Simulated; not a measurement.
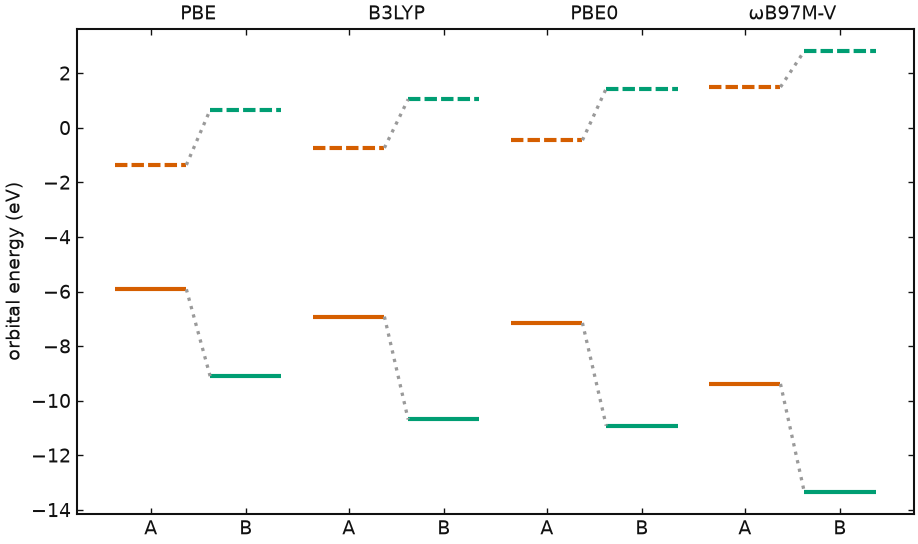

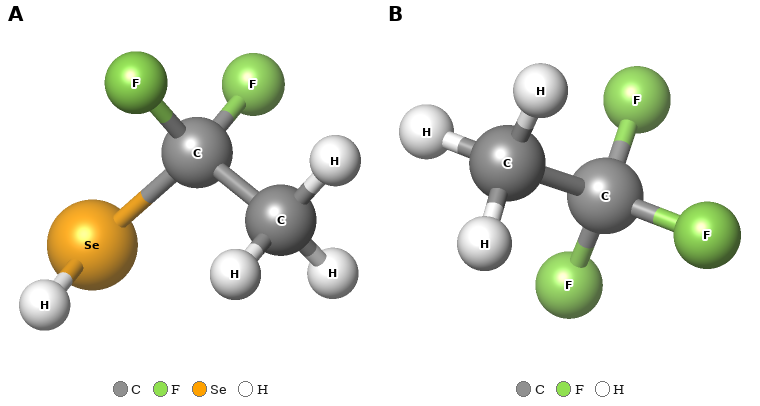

One change: A, C₂H₄F₂Se (SMILES CC(F)(F)[SeH]), becomes B, C₂H₃F₃ (SMILES CC(F)(F)F). SeH on C is replaced by F. HOMO (solid) and LUMO (dashed) computed in def2-TZVPP at PBE0-D4/def2-TZVP geometries, both minima by their frequencies, gas phase. Empty levels above zero depend strongly on the basis.

**What does the change do to HOMO and LUMO?**

PBE: the HOMO falls by 3.18 eV, the LUMO rises by 2.01 eV, and the separation goes from 4.56 to 9.75 eV. B3LYP: the HOMO falls by 3.77 eV, the LUMO rises by 1.78 eV, and the separation goes from 6.18 to 11.73 eV. PBE0: the HOMO falls by 3.77 eV, the LUMO rises by 1.89 eV, and the separation goes from 6.69 to 12.35 eV. ωB97M-V: the HOMO falls by 3.95 eV, the LUMO rises by 1.32 eV, and the separation goes from 10.88 to 16.15 eV.

**Do the functionals agree on the effect?**

They agree on the direction for both levels; the HOMO shift lies between −3.95 and −3.18 eV and the LUMO shift between 1.32 and 2.01 eV, while the separations themselves differ by up to 6.4 eV between functionals.
